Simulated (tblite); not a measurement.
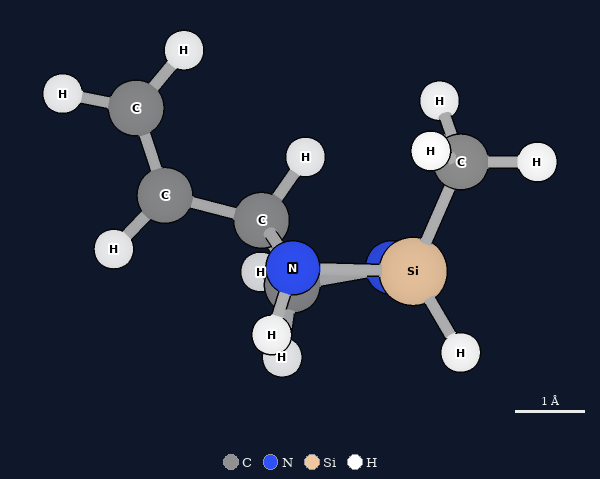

Fig. 1: The structure as given in the input (ball-and-stick view, seen at a tilt).

# Geometry relaxation, with input and output: C5H11N2Si (part 1 of 2)

- system: C5H11N2Si, multiplicity 2
- method: GFN2-xTB geometry optimisation, gas phase (tblite 0.8.0)

It belongs to a series of runs on one base structure; here: H removed from N.

## The input
```
{"job": {"kind": "relax", "xc": "GFN2-xTB", "basis": "xTB"}, "charge": 0, "multiplicity": 2}
C      2.655000     1.132200     0.028500
C      1.973000     0.129800    -0.543900
C      0.626200    -0.236800    -0.136800
C      0.355900    -1.664200     0.147400
N     -0.879400    -1.571700     0.958500
Si    -1.805000    -0.426400    -0.099900
C     -2.245100     1.138400     0.788300
N     -0.397400     0.046700    -1.156200
H      3.669400     1.349400    -0.310100
H      2.224300     1.755200     0.818900
H      2.462400    -0.450100    -1.314400
H      0.334900     0.321600     0.801400
H      0.099300    -2.208400    -0.785800
H      1.173500    -2.159800     0.703400
H     -2.886900    -1.043100    -0.817100
H     -3.286300     1.151300     1.200700
H     -1.523900     1.411900     1.593900
H     -2.168900     1.954600     0.049300
H     -0.390700    -0.621300    -1.933700
```

The first line tells a small driver script what to run in tblite; the rest is the geometry in Å.

Machine: 1 CPU thread, shared host.

Launch command:
```bash
OMP_NUM_THREADS=1 python <driver script> task.json out
```

## Output
```
step      E/eV     max force
  0    -646.71166    3.159
  1    -647.07106    1.177
  2    -647.17881    1.314
  3    -647.23970    0.712
  4    -647.31550    0.913
  5    -647.36299    0.643
  6    -647.41073    0.555
  7    -647.45425    0.467
  8    -647.49707    0.483
  9    -647.53578    0.465
 10    -647.57121    0.424
 11    -647.60450    0.467
 12    -647.63120    0.395
 13    -647.65085    0.298
 14    -647.66800    0.374
 15    -647.68365    0.350
 16    -647.70086    0.392
 17    -647.72047    0.367
 18    -647.73590    0.289
 19    -647.74657    0.252
 20    -647.75665    0.245
 21    -647.76673    0.397
 22    -647.77566    0.339
 23    -647.78585    0.263
 24    -647.79877    0.266
 25    -647.81047    0.351
 26    -647.82403    0.277
 27    -647.83471    0.268
 28    -647.84780    0.286
 29    -647.86433    0.363
 30    -647.87990    0.328
 31    -647.88990    0.188
 32    -647.89527    0.153
 33    -647.89904    0.179
 34    -647.90335    0.251
 35    -647.90846    0.196
 36    -647.91224    0.149
 37    -647.91576    0.162
 38    -647.92049    0.221
 39    -647.92603    0.228
 40    -647.93099    0.156
 41    -647.93466    0.123
 42    -647.93769    0.163
 43    -647.94112    0.179
 44    -647.94415    0.149
 45    -647.94641    0.108
 46    -647.94872    0.114
 47    -647.95213    0.167
 48    -647.95687    0.201
 49    -647.96225    0.193
 50    -647.96659    0.193
 51    -647.97043    0.169
 52    -647.97416    0.140
 53    -647.97841    0.142
 54    -647.98147    0.129
 55    -647.98408    0.113
 56    -647.98612    0.122
 57    -647.98772    0.102
 58    -647.98875    0.063
 59    -647.98959    0.065
 60    -647.99071    0.081
 61    -647.99228    0.116
 62    -647.99402    0.114
 63    -647.99567    0.122
 64    -647.99746    0.115
 65    -647.99982    0.109
 66    -648.00273    0.155
 67    -648.00558    0.211
 68    -648.00865    0.142
 69    -648.01245    0.186
 70    -648.01716    0.176
 71    -648.02275    0.179
 72    -648.02914    0.200
 73    -648.03389    0.182
 74    -648.03555    0.238
 75    -648.03979    0.245
 76    -648.04224    0.135
 77    -648.04607    0.118
 78    -648.04957    0.136
 79    -648.05172    0.141
 80    -648.05547    0.128
 81    -648.05919    0.128
 82    -648.06289    0.237
 83    -648.06614    0.200
 84    -648.06873    0.317
 85    -648.07169    0.229
 86    -648.07470    0.165
 87    -648.07796    0.137
 88    -648.08257    0.184
 89    -648.08577    0.206
 90    -648.08302    0.548
 91    -648.08985    0.110
 92    -648.09148    0.091
 93    -648.09631    0.145
 94    -648.09816    0.184
 95    -648.10026    0.087
 96    -648.10162    0.110
 97    -648.10337    0.133
 98    -648.10621    0.117
 99    -648.10851    0.108
100    -648.11072    0.183
101    -648.11039    0.453
102    -648.11413    0.131
103    -648.11485    0.112
104    -648.11579    0.068
105    -648.11665    0.071
106    -648.11723    0.078
107    -648.11781    0.072
108    -648.11834    0.051
109    -648.11885    0.050
110    -648.11929    0.047
111    -648.11978    0.060
112    -648.12040    0.066
113    -648.12134    0.074
114    -648.12270    0.119
115    -648.12441    0.138
116    -648.12702    0.186
117    -648.12519    0.306
118    -648.13143    0.121
119    -648.13345    0.130
120    -648.13601    0.123
121    -648.13712    0.072
122    -648.13786    0.070
123    -648.13909    0.077
124    -648.13995    0.088
125    -648.14123    0.077
126    -648.14266    0.060
127    -648.14338    0.050
128    -648.14401    0.057
129    -648.14460    0.067
130    -648.14519    0.065
131    -648.14584    0.069
132    -648.14657    0.070
133    -648.14720    0.069
134    -648.14764    0.078
135    -648.14800    0.063
136    -648.14835    0.050
137    -648.14866    0.045
138    -648.14893    0.041
139    -648.14916    0.041
140    -648.14939    0.032
141    -648.14960    0.027
142    -648.14979    0.030
143    -648.14995    0.024
144    -648.15007    0.022
145    -648.15015    0.018
146    -648.15021    0.019
147    -648.15029    0.025
148    -648.15040    0.031
149    -648.15056    0.036
150    -648.15078    0.046
151    -648.15109    0.054
152    -648.15161    0.071
153    -648.15239    0.098
154    -648.15336    0.112
155    -648.15433    0.077
156    -648.15493    0.053
157    -648.15538    0.037
158    -648.15575    0.059
159    -648.15614    0.047
160    -648.15644    0.032
161    -648.15663    0.032
162    -648.15674    0.032
163    -648.15685    0.025
164    -648.15690    0.022
165    -648.15694    0.016
166    -648.15698    0.016
167    -648.15702    0.014
168    -648.15704    0.010
```

## Trajectory as extended XYZ (Å, eV, eV/Å), 12 of the 169 frames kept, from step=0 to step=168
```
19
Properties=species:S:1:pos:R:3:forces:R:3 step=0 energy=-646.71166
C     2.6550    1.1322    0.0285   -0.2150  -0.4630  -0.3530
C     1.9730    0.1298   -0.5439    1.6260   0.9480   0.4230
C     0.6262   -0.2368   -0.1368   -1.0070   1.3400  -0.7370
C     0.3559   -1.6642    0.1474   -1.1380  -2.1510   2.0140
N    -0.8794   -1.5717    0.9585    0.5540   0.6970  -2.3630
Si   -1.8050   -0.4264   -0.0999    1.0580  -1.2020   0.5780
C    -2.2451    1.1384    0.7883   -0.4290   1.6500   0.8100
N    -0.3974    0.0467   -1.1562   -1.4390   0.1240   0.9130
H     3.6694    1.3494   -0.3101   -0.4620   0.0910   0.2470
H     2.2243    1.7552    0.8189    0.2950  -0.3670  -0.4400
H     2.4624   -0.4501   -1.3144   -0.1740  -0.0950  -0.0840
H     0.3349    0.3216    0.8014    0.5690  -0.1680  -0.9700
H     0.0993   -2.2084   -0.7858    0.6620   0.0520   0.5210
H     1.1735   -2.1598    0.7034   -0.4430  -0.0270  -0.0700
H    -2.8869   -1.0431   -0.8171   -0.2370  -0.1640  -0.2960
H    -3.2863    1.1513    1.2007    1.1210  -0.1260  -0.3430
H    -1.5239    1.4119    1.5939   -0.7600  -0.3400  -0.4700
H    -2.1689    1.9546    0.0493   -0.2020  -0.2880   0.3620
H    -0.3907   -0.6213   -1.9337    0.6200   0.4890   0.2570
19
Properties=species:S:1:pos:R:3:forces:R:3 step=15 energy=-647.68365
C     2.6995    1.0633   -0.0748   -0.0610  -0.1610  -0.0370
C     2.0142    0.0823   -0.6444    0.0100   0.1920  -0.0600
C     0.6363   -0.2139   -0.1669    0.0150   0.1950   0.0480
C     0.3532   -1.6755    0.3115   -0.1060  -0.2340  -0.0780
N    -1.0019   -1.7464    0.6599    0.0920   0.0300   0.1230
Si   -1.8582   -0.4670   -0.1074    0.1180  -0.1520  -0.0450
C    -2.3015    1.1297    0.8303   -0.0230   0.1100   0.0130
N    -0.4623    0.1155   -1.0412    0.1160   0.0460   0.0170
H     3.7091    1.3352   -0.3383   -0.1110  -0.0490  -0.0780
H     2.2286    1.6284    0.7160    0.2250   0.0500   0.0110
H     2.4156   -0.4911   -1.4652    0.0040  -0.1080  -0.0370
H     0.4800    0.4037    0.7168   -0.0420   0.0950   0.2320
H     0.5156   -2.2743   -0.5970    0.0400  -0.1550   0.0850
H     1.0021   -2.0934    1.0994   -0.1580   0.2900  -0.1150
H    -2.9440   -1.0044   -0.9015   -0.1230   0.0300  -0.1450
H    -3.3036    1.1240    1.2367   -0.0570  -0.1430   0.0280
H    -1.6158    1.3724    1.6339    0.0180  -0.1260   0.0830
H    -2.2378    1.9385    0.1111   -0.0580   0.0960  -0.0510
H    -0.3390   -0.2178   -1.9863    0.1000  -0.0050   0.0060
19
Properties=species:S:1:pos:R:3:forces:R:3 step=31 energy=-647.88990
C     2.8746    0.9607   -0.2177   -0.0540   0.0900  -0.0900
C     1.9972    0.0729   -0.6530   -0.1090  -0.0020  -0.0380
C     0.6399   -0.1130   -0.0711   -0.0380  -0.1510   0.0530
C     0.2899   -1.5660    0.4679    0.0890   0.1580  -0.0500
N    -1.0954   -1.7119    0.5523    0.0410   0.0380   0.0840
Si   -1.8761   -0.4430   -0.2995    0.0620  -0.0740   0.0610
C    -2.4245    0.9643    0.8588   -0.0870   0.0480   0.0780
N    -0.4009    0.2200   -1.0062   -0.0230   0.1400   0.0140
H     3.8055    1.1330   -0.7315    0.0570  -0.0880   0.0840
H     2.6805    1.5927    0.6368   -0.0060  -0.1240  -0.0510
H     2.2017   -0.5176   -1.5398    0.0360  -0.0160   0.0650
H     0.5028    0.5478    0.7976    0.1070  -0.0680  -0.0890
H     0.6722   -2.2869   -0.2672    0.0330   0.0650  -0.0830
H     0.7778   -1.8109    1.4210   -0.0770   0.0620  -0.0160
H    -2.8970   -0.8273   -1.2572    0.0480  -0.0260  -0.0860
H    -3.4102    0.7793    1.2653   -0.0730  -0.0190  -0.0050
H    -1.7424    1.0720    1.6974   -0.0350   0.0440  -0.0350
H    -2.4474    1.9003    0.3074   -0.0060  -0.0340   0.0630
H    -0.1580    0.0427   -1.9687    0.0360  -0.0420   0.0400
19
Properties=species:S:1:pos:R:3:forces:R:3 step=46 energy=-647.94872
C     2.9591    0.8526   -0.3124    0.0450   0.0650   0.0310
C     1.9992    0.0331   -0.6962    0.0020   0.0460  -0.0960
C     0.6631   -0.0325   -0.0511    0.0220  -0.0530   0.0140
C     0.3027   -1.4621    0.5147   -0.0020   0.0990  -0.0120
N    -1.0776   -1.6517    0.5389   -0.0450   0.0330   0.0460
Si   -1.8671   -0.3997   -0.3296    0.0030  -0.0080   0.0630
C    -2.5691    0.8823    0.8988   -0.0350   0.0030   0.0230
N    -0.3913    0.3438   -0.9517   -0.0120  -0.0290   0.0000
H     3.9072    0.9207   -0.8154    0.0310  -0.0620  -0.0260
H     2.8210    1.5074    0.5307    0.0340   0.0180   0.0580
H     2.1224   -0.6011   -1.5642    0.0460  -0.0670  -0.0190
H     0.6273    0.6560    0.8030   -0.0380  -0.0500  -0.0030
H     0.7437   -2.1967   -0.1739    0.0070   0.0220  -0.0060
H     0.7387   -1.6490    1.5043   -0.0100  -0.0390  -0.0290
H    -2.7267   -0.7754   -1.4474   -0.0250   0.0130   0.1100
H    -3.5485    0.5969    1.2646   -0.0190  -0.0400  -0.0740
H    -1.9164    0.9727    1.7633   -0.0210   0.0260  -0.0320
H    -2.6455    1.8583    0.4289   -0.0160  -0.0520  -0.0040
H    -0.1521    0.1536   -1.9127    0.0340   0.0780  -0.0420
19
Properties=species:S:1:pos:R:3:forces:R:3 step=61 energy=-647.99228
C     3.0835    0.7321   -0.3683   -0.0420  -0.0460  -0.0630
C     2.0469    0.0050   -0.7479   -0.0030   0.0070   0.0370
C     0.7224    0.0248   -0.0674    0.0040   0.1090  -0.0400
C     0.3503   -1.3750    0.5361   -0.0140  -0.0550   0.0280
N    -1.0287   -1.5460    0.6223    0.0380   0.0110   0.0010
Si   -1.8433   -0.3466   -0.2893   -0.0190   0.0340   0.0080
C    -2.7596    0.8208    0.9092    0.0220  -0.0260  -0.0670
N    -0.3782    0.4209   -0.9020   -0.0010   0.0010  -0.0180
H     4.0367    0.6607   -0.8624    0.0190   0.0380  -0.0240
H     3.0160    1.4309    0.4488    0.0100  -0.0370   0.0250
H     2.1321   -0.6832   -1.5801   -0.0150   0.0240  -0.0330
H     0.7551    0.7261    0.7758    0.0090  -0.0130   0.0840
H     0.7504   -2.1281   -0.1586   -0.0090  -0.0130   0.0160
H     0.8271   -1.5512    1.5065    0.0030  -0.0560   0.0330
H    -2.6998   -0.7629   -1.3992    0.0590  -0.0170   0.0320
H    -3.7211    0.3896    1.1578   -0.0490  -0.0060   0.0010
H    -2.2129    0.9608    1.8355    0.0200   0.0200  -0.0060
H    -2.9287    1.7927    0.4602    0.0030   0.0100  -0.0260
H    -0.1579    0.4378   -1.8843   -0.0360   0.0160   0.0110
```

The GFN2-xTB geometry optimisation behind this (19 atoms in its input) needed 1.2 s (wall time) on one thread of Arm Neoverse V2, with a peak memory of 0.18 GiB. The machine was shared with other jobs.
